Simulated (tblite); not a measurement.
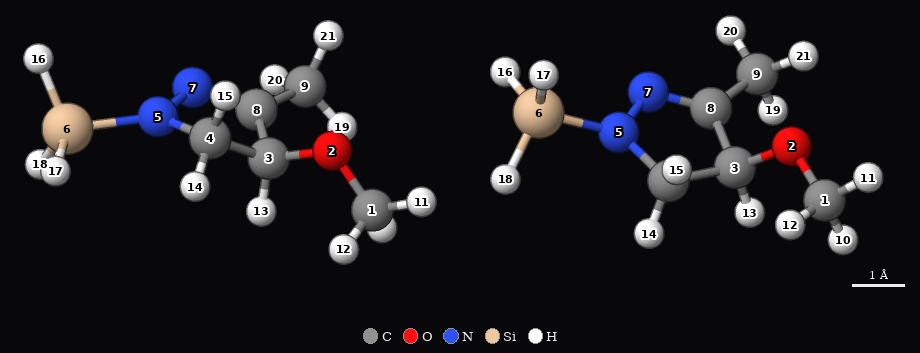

Two geometries of C₅H₁₂N₂OSi, drawn at one scale. One is the start of a relaxation, the other its converged end. The picture is a ball-and-stick view, seen from a free direction.

Method: GFN2-xTB geometry optimisation, gas phase (tblite). 

Question: Which geometry has the lower energy?

Answer: The right one is the relaxed one. The energy falls by 77.0 kJ/mol in 199 geometry steps. The largest move after the best rigid fit is that of H17, 1.97 Å. By element the largest moves are H 1.97 Å, C 0.98 Å, Si 0.46 Å, N 0.34 Å, O 0.22 Å. Some distances before and after: N5–Si6 1.787 → 1.728 Å, N5–N7 1.401 → 1.350 Å, N7–C8 1.313 → 1.271 Å, O2–C3 1.371 → 1.411 Å. Among the angles between lasting bonds that change: Si6–N5–N7 128.9° → 121.1°, C3–C4–H14 106.1° → 113.2°, C3–C8–C9 129.0° → 122.6°. Among other motions, torsion angles change about N5–Si6 by about 85°, O2–C3 by about 45°, C8–C9 by about 40°. Cost: 1.4 s on 1 thread of Arm Neoverse V2 (shared host).
